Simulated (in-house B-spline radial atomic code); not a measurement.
System: the Bk²⁺ ion, configuration [Rn] 5f9 (high spin). All runs are scalar-relativistic, spin-polarised and spherical, computed with an in-house B-spline radial code (spin-free X2C). Wanted, and plotted below: the eigenvalue (eV) of the 6p down orbital by 8 methods.

The deepest is wB97X (−40.83) and the shallowest TPSSh (−37.66), a spread of 3.18 eV. In order (eV): wB97X (−40.83), CAM-B3LYP (−40.09), BHandHLYP (−40.08), r2SCAN0 (−39.02), B3LYP (−38.33), B97-1 (−38.28), HSE06 (−38.08), TPSSh (−37.66).

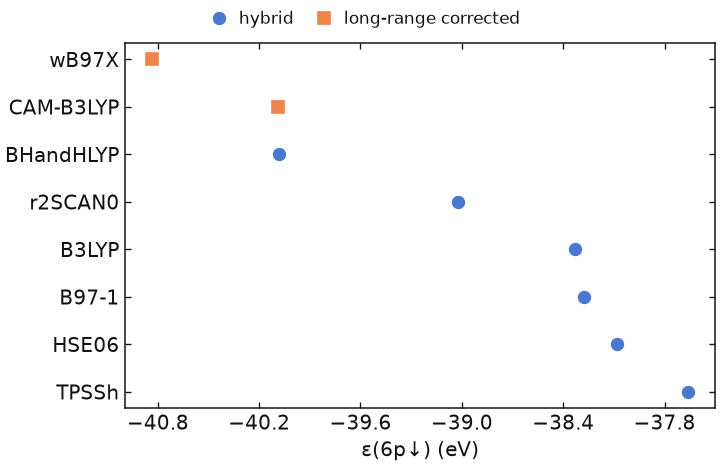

Timing: 8 timed runs behind this took 1.5 to 11 s of wall time each (median 1.9 s), on one thread (processor not recorded).
